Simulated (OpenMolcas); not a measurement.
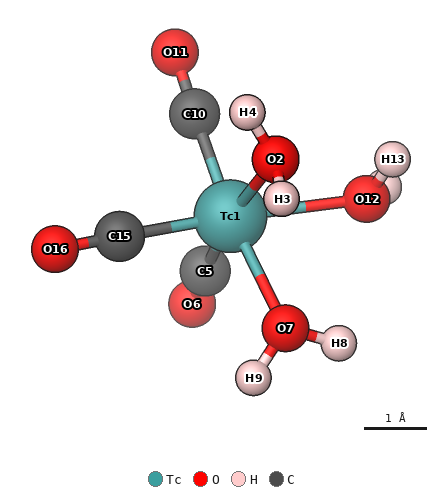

The input geometry (ball-and-stick view, seen at a tilt; atoms are numbered from 1 in the order of the input). Sticks mark near contacts. Bond lengths as drawn: C–O 1.14 Å, C–Tc 1.93 Å, H–O 0.96 Å and O–Tc 2.28 Å.

C$_{3}$H$_{6}$O$_{6}$Tc (charge +1): single-point calculation (part 1 of 2)

System: C$_{3}$H$_{6}$O$_{6}$Tc, charge +1.
Method: PBE/def2-SVP, RKS (OpenMolcas 26.06).

The geometry comes from this level: GFN2-xTB.

Input file
```
&GATEWAY
  Coord = mol.xyz
  Basis = def2-SVP
  Group = NoSym
  RICD

&SEWARD

&SCF
  Charge = 1
  KSDFT = PBE
  Iterations = 100
  NoDIIS
  PrOrbitals = 0
```

File mol.xyz
```
16

Tc    -0.218920    -0.217230    -0.224820
O     -0.032630    -0.005490     2.039650
H      0.836590    -0.254600     2.374110
H     -0.687610    -0.423060     2.608270
C     -0.225140    -0.214250    -2.154570
O     -0.211460    -0.186140    -3.292210
O      2.041270    -0.025130     0.008920
H      2.373680     0.851820    -0.213610
H      2.611400    -0.666090    -0.427480
C     -2.148420    -0.228970    -0.241920
O     -3.286440    -0.216140    -0.225850
O      0.010100     2.038530    -0.009360
H     -0.195960     2.355700     0.877250
H     -0.432450     2.622110    -0.633330
C     -0.228460    -2.146490    -0.247770
O     -0.205530    -3.284570    -0.237280
```

Run on 1 thread of Arm Neoverse N1, 90 GiB of memory available, host not shared.

Command:
```bash
export MOLCAS_MEM=8000
pymolcas job.input > job.log
```

Log
```
--- Start Module: gateway ---

                                              &GATEWAY

                       available to each process: 8.0 GB of memory, 1 thread

++    Symmetry information:
      ---------------------

                    Character Table for C1

                             E
                    a        1  x, y, xy, Rz, z, xz, Ry, yz, Rx, I
--

++    Basis set information:
      ----------------------

      Basis set label: TC.DEF2-SVP....ECP.....

      Electronic valence basis set:
      ------------------
      Associated Effective Charge  15.000000 au
      Associated Actual Charge     43.000000 au
      Nuclear Model: Point charge

      Shell  nPrim  nBasis  Cartesian Spherical Contaminant
         s       7       5        X
         p       6       3        X
         d       5       2                 X
         f       1       1                 X

      Pseudo Potential specification:
      =======================================

      Number of Core Electrons:  28

      Potential  nTerms
           H       2
         s-H       4
         p-H       4
         d-H       4

      Effective Core Potential specification:
      =======================================

      Basis set label: O.DEF2-SVP.........

      Electronic valence basis set:
      ------------------
      Associated Effective Charge   8.000000 au
      Associated Actual Charge      8.000000 au
      Nuclear Model: Point charge

      Shell  nPrim  nBasis  Cartesian Spherical Contaminant
         s       7       3        X
         p       4       2        X
         d       1       1                 X

      Basis set label: H.DEF2-SVP.........

      Electronic valence basis set:
      ------------------
      Associated Effective Charge   1.000000 au
      Associated Actual Charge      1.000000 au
      Nuclear Model: Point charge

      Shell  nPrim  nBasis  Cartesian Spherical Contaminant
         s       4       2        X
         p       1       1        X

      Basis set label: C.DEF2-SVP.........

      Electronic valence basis set:
      ------------------
      Associated Effective Charge   6.000000 au
      Associated Actual Charge      6.000000 au
      Nuclear Model: Point charge

      Shell  nPrim  nBasis  Cartesian Spherical Contaminant
         s       7       3        X
         p       4       2        X
         d       1       1                 X

      Basis set label: O.DEF2-SVP.........

      Electronic valence basis set:
      ------------------
      Associated Effective Charge   8.000000 au
      Associated Actual Charge      8.000000 au
      Nuclear Model: Point charge

      Shell  nPrim  nBasis  Cartesian Spherical Contaminant
         s       7       3        X
         p       4       2        X
         d       1       1                 X

      Basis set label: H.DEF2-SVP.........

      Electronic valence basis set:
      ------------------
      Associated Effective Charge   1.000000 au
      Associated Actual Charge      1.000000 au
      Nuclear Model: Point charge

      Shell  nPrim  nBasis  Cartesian Spherical Contaminant
         s       4       2        X
         p       1       1        X

      Basis set label: C.DEF2-SVP.........

      Electronic valence basis set:
      ------------------
      Associated Effective Charge   6.000000 au
      Associated Actual Charge      6.000000 au
      Nuclear Model: Point charge

      Shell  nPrim  nBasis  Cartesian Spherical Contaminant
         s       7       3        X
         p       4       2        X
         d       1       1                 X

      Basis set label: O.DEF2-SVP.........

      Electronic valence basis set:
      ------------------
      Associated Effective Charge   8.000000 au
      Associated Actual Charge      8.000000 au
      Nuclear Model: Point charge

      Shell  nPrim  nBasis  Cartesian Spherical Contaminant
         s       7       3        X
         p       4       2        X
         d       1       1                 X

      Basis set label: H.DEF2-SVP.........

      Electronic valence basis set:
      ------------------
      Associated Effective Charge   1.000000 au
      Associated Actual Charge      1.000000 au
      Nuclear Model: Point charge

      Shell  nPrim  nBasis  Cartesian Spherical Contaminant
         s       4       2        X
         p       1       1        X

      Basis set label: C.DEF2-SVP.........

      Electronic valence basis set:
      ------------------
      Associated Effective Charge   6.000000 au
      Associated Actual Charge      6.000000 au
      Nuclear Model: Point charge

      Shell  nPrim  nBasis  Cartesian Spherical Contaminant
         s       7       3        X
         p       4       2        X
         d       1       1                 X

      Basis set label: O.DEF2-SVP.........

      Electronic valence basis set:
      ------------------
      Associated Effective Charge   8.000000 au
      Associated Actual Charge      8.000000 au
      Nuclear Model: Point charge

      Shell  nPrim  nBasis  Cartesian Spherical Contaminant
         s       7       3        X
         p       4       2        X
         d       1       1                 X
--

++    Molecular structure info:
      -------------------------

                    ************************************************
                    **** Cartesian Coordinates / bohr, angstrom ****
                    ************************************************

     Center  Label                x              y              z                     x              y              z
        1      TC1             -0.413699      -0.410505      -0.424848             -0.218920      -0.217230      -0.224820
        2      O2              -0.061662      -0.010375       3.854380             -0.032630      -0.005490       2.039650
        3      H3               1.580926      -0.481124       4.486418              0.836590      -0.254600       2.374110
        4      H4              -1.299395      -0.799468       4.928916             -0.687610      -0.423060       2.608270
        5      C5              -0.425453      -0.404874      -4.071547             -0.225140      -0.214250      -2.154570
        6      O6              -0.399601      -0.351754      -6.221375             -0.211460      -0.186140      -3.292210
        7      O7               3.857441      -0.047489       0.016856              2.041270      -0.025130       0.008920
        8      H8               4.485605       1.609707      -0.403664              2.373680       0.851820      -0.213610
        9      H9               4.934831      -1.258728      -0.807820              2.611400      -0.666090      -0.427480
       10      C10             -4.059925      -0.432691      -0.457163             -2.148420      -0.228970      -0.241920
       11      O11             -6.210472      -0.408445      -0.426795             -3.286440      -0.216140      -0.225850
       12      O12              0.019086       3.852263      -0.017688              0.010100       2.038530      -0.009360
       13      H13             -0.370311       4.451628       1.657762             -0.195960       2.355700       0.877250
       14      H14             -0.817212       4.955070      -1.196820             -0.432450       2.622110      -0.633330
       15      C15             -0.431727      -4.056278      -0.468217             -0.228460      -2.146490      -0.247770
       16      O16             -0.388395      -6.206938      -0.448394             -0.205530      -3.284570      -0.237280

                    *************************************************
                    **** InterNuclear Distances / bohr, angstrom ****
                    *************************************************

     Atom centers         bohr        angstrom
   14 H14      12 O12     1.818222        0.962161
    9 H9        7 O7      1.818780        0.962457
    4 H4        2 O2      1.819142        0.962649
    8 H8        7 O7      1.821462        0.963876
   13 H13      12 O12     1.821538        0.963916
    3 H3        2 O2      1.821859        0.964086
    6 O6        5 C5      2.150640        1.138069
   11 O11      10 C10     2.150897        1.138206
   16 O16      15 C15     2.151187        1.138359
    9 H9        8 H8      2.931392        1.551226
    4 H4        3 H3      2.931449        1.551256
   14 H14      13 H13     2.932885        1.552016
   15 C15       1 TC1     3.646076        1.929420
   10 C10       1 TC1     3.646437        1.929611
    5 C5        1 TC1     3.646722        1.929762
   12 O12       1 TC1     4.303984        2.277570
    7 O7        1 TC1     4.309237        2.280350
    2 O2        1 TC1     4.312288        2.281965
   13 H13       2 O2      4.982957        2.636867
   12 O12       8 H8      5.012767        2.652642
    7 O7        3 H3      5.034634        2.664214
   10 C10       5 C5      5.125811        2.712462
   15 C15      10 C10     5.127800        2.713515
   15 C15       5 C5      5.129988        2.714673
   13 H13       1 TC1     5.289564        2.799117
    8 H8        1 TC1     5.299517        2.804384
    3 H3        1 TC1     5.301325        2.805340
    9 H9        1 TC1     5.428897        2.872848
   14 H14       1 TC1     5.435822        2.876513
    4 H4        1 TC1     5.440454        2.878964
   12 O12       2 O2      5.469863        2.894527
   12 O12       7 O7      5.471949        2.895631
    7 O7        2 O2      5.485192        2.902639
--

            Nuclear Potential Energy            637.84092446 au

--- Stop Module: gateway /rc=_RC_ALL_IS_WELL_ ---

--- Start Module: seward ---

                                              &SEWARD

                       available to each process: 8.0 GB of memory, 1 thread

               SEWARD will generate:
                  Multipole Moment integrals up to order  2
                  Kinetic Energy integrals
                  Nuclear Attraction integrals (point charge)
                  One-Electron Hamiltonian integrals modified with ECP contributions
                  Velocity integrals
                  Pseudo Potential integrals
                  Orbital angular momentum around ( -0.6013  -0.5982  -0.6133 )
                  Velocity quadrupole around ( -0.6013  -0.5982  -0.6133 )
                  RI decomposed two-electron repulsion integrals stored Cholesky style
                   - acCD auxiliary basis
                   - CD Threshold:   1.00E-04

                   Integrals are discarded if absolute value <: 1.00E-14
                   Integral cutoff threshold is set to       <: 1.00E-16

            Nuclear Potential Energy            637.84092446 au

      Basis set specifications :
      Symmetry species         a
      Basis functions          187

--- Stop Module: seward /rc=_RC_ALL_IS_WELL_ ---
--- Module seward spent 8 seconds ---

--- Start Module: scf ---

                                                &SCF

                       available to each process: 8.0 GB of memory, 1 thread

++    Input section:
      --------------

      Header of the integral files:
```

Cost: the OpenMolcas run behind this (16 atoms in its input) took 95 s (wall time) on one thread of Arm Neoverse N1.
